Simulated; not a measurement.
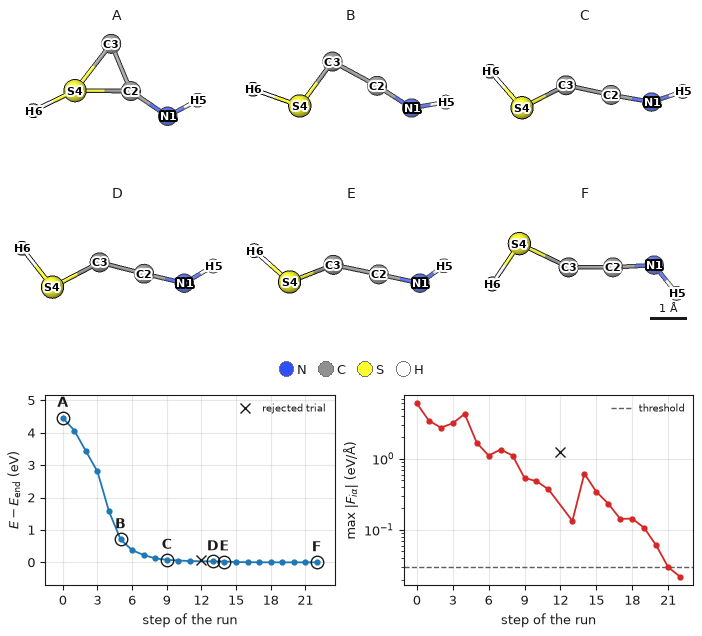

Frames of a relaxation of C$_{2}$H$_{2}$NS (charge +1), marked on the history of the run. A ball-and-stick model, seen at a tilt.



All numbers below come from RKS PBE-D4/def2-SVP. Settings: force threshold 0.03 eV/Å; at most 250 steps.

What happens along the run?

Answer. The energy falls by 4.458 eV in 21 accepted moves (22 points after the start). The largest force component goes from 6 to 0.022 eV/Å. The line search rejected the trial step at point 12 of the run, counted from 0. The largest move after the best rigid fit is that of C3, 1.34 Å. By element the largest moves are C 1.34 Å, N 1.00 Å, S 0.99 Å, H 0.53 Å. Among the contacts that change: C2–S4 1.660 → 2.845 Å, C3–S4 1.744 → 1.601 Å, C2–C3 1.442 → 1.311 Å, N1–C2 1.281 → 1.217 Å. Bonds break: C2–S4 (1.66 → 2.84 Å). Among the angles between lasting bonds that change: C2–C3–S4 61.9° → 155.3°, C3–S4–H6 154.6° → 100.5°, N1–C2–C3 145.4° → 177.1°. The run took 23 s on 2 threads of Arm Neoverse V1, with other jobs on the host. From step 0 to 5: H6 moves most (0.72 Å), energy −3.748 eV. From step 5 to 9: C3 moves most (0.66 Å), energy −0.633 eV. From step 9 to 13: H5 moves most (0.10 Å), energy −0.048 eV. From step 13 to 14: H5 moves most (0.10 Å), energy −0.003 eV. From step 14 to 22: C3 moves most (0.19 Å), energy −0.026 eV.
